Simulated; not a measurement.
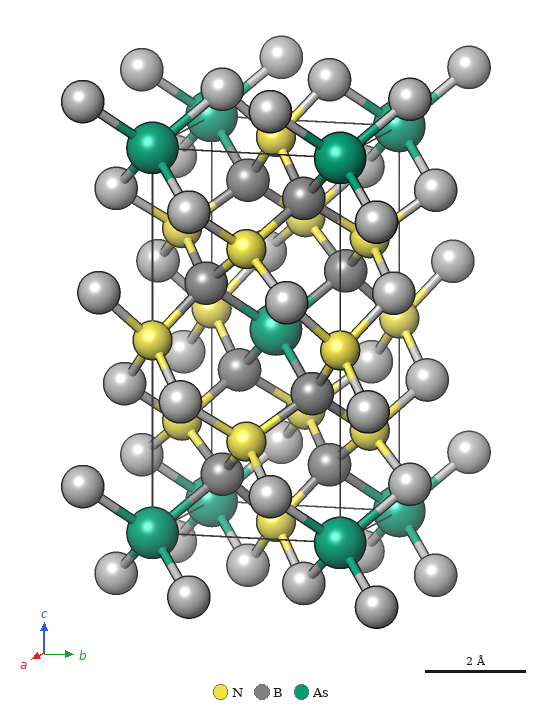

View slightly off an axis, drawn as a ball-and-stick model. Lines trace the edges of the conventional unit cell. Outside the box, the atoms bonded to those within are drawn, in fainter colours.

B4AsN3, space group I-42m (No. 121), a = 3.950 Å, b = 3.950 Å, c = 7.843 Å, α = 90.00°, β = 90.00°, γ = 90.00°. The model was built from a structure type filled with these elements by a generator (whether the compound takes this form wasn't checked). Earlier steps of the study, as a rule a relaxation of our own, may have changed the cell and positions, so they can lie some per cent off the listed ones. A calculation with the program used it as input.

This one geometry was computed with an electronic-structure code (DFT, plane waves, PAW) at five levels of theory: PBE with spin-orbit coupling, PBE, r2SCAN, HSE06 and PBE0. It was relaxed beforehand with r2SCAN.

Question: Which level gives the highest pressure at this volume, and what does that say about its equilibrium volume?

Answer: Highest: PBE with spin-orbit coupling (3.1 GPa) and PBE (3.1 GPa), which points to the largest equilibrium volume. Lowest, with the smallest volume: HSE06 (-3.5 GPa) and PBE0 (-3.5 GPa). Levels within 0.5 GPa of each other can't be told apart.

Question: How does the band gap change with the level of theory?

Answer: PBE with spin-orbit coupling: a gap of 1.85 eV, direct; PBE: a gap of 1.89 eV, direct; r2SCAN: a gap of 2.25 eV, direct; HSE06: a gap of 2.93 eV, direct; PBE0: a gap of 3.66 eV, direct.

Question: Collect the results in a table.

Answer:
| level | cutoff (eV) | k-mesh of the run's cell | gap (eV) | pressure (GPa) |
| --- | --- | --- | --- | --- |
| PBE with spin-orbit coupling | 420 | 10×10×10 | 1.85 | 3.1 |
| PBE | 420 | 10×10×10 | 1.89 | 3.1 |
| r2SCAN | 500 | 10×10×10 | 2.25 | 0.0 |
| HSE06 | 420 | 6×6×6 | 2.93 | -3.5 |
| PBE0 | 420 | 6×6×6 | 3.66 | -3.5 |

Gaps are taken on the k-mesh, the band path or extra points of each run.

Time and hardware: 5 timed runs behind this (inputs of 8 atoms) took 6.7 s to 1.7 min of wall time each (median 30 s), on 4 threads of Arm Neoverse V2. Among them: PBE band structure, 6.7 s; r2SCAN single point, 12 s; HSE06 single point, 96 s; PBE0 single point, 1.7 min. Launch command: `dft run input.yaml --threads 4 --pin off --max-ram 6451MiB --backend cpu --events-out ev --progress --plain --runs-dir out`. This isn't a like-for-like benchmark. The hosts were shared, and the program was a development build.
